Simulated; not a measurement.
# Electron bands of WTeSe

Two layers of WTeSe, a = 3.338 Å in the plane. The bands below were computed with PBEsol (a plane-wave cutoff of 420 eV and 6 × 6 × 1 k-points). Dots are the computed points. Zero is the top of the valence band.

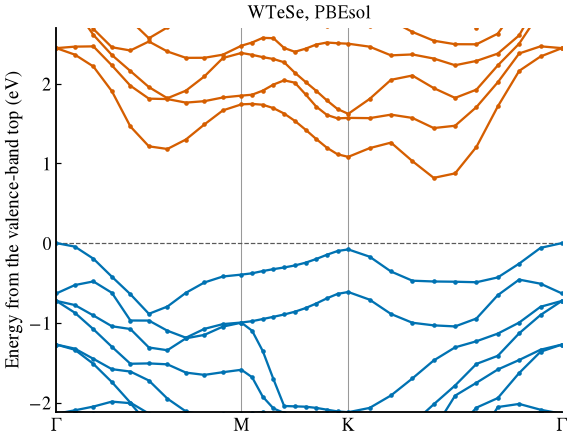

On the lines shown, the highest filled state is at Γ, the lowest empty one between K and Γ (about 40 % of the way from K). The gap between them is 0.82 eV and indirect; the smallest vertical gap is 1.16 eV, at K. Spin–orbit coupling is left out.

| point | highest filled (eV) | lowest empty (eV) | difference (eV) |
| --- | --- | --- | --- |
| Γ | 0.00 | 2.45 | 2.45 |
| M | −0.40 | 1.74 | 2.14 |
| K | −0.08 | 1.08 | 1.16 |

Cost of the run (SCF and bands, PBEsol, TeWSe, 6 atoms, k-mesh 6×6×1, cutoff 420 eV): 18 s of wall time on 4 threads of Arm Neoverse V1, shared host.
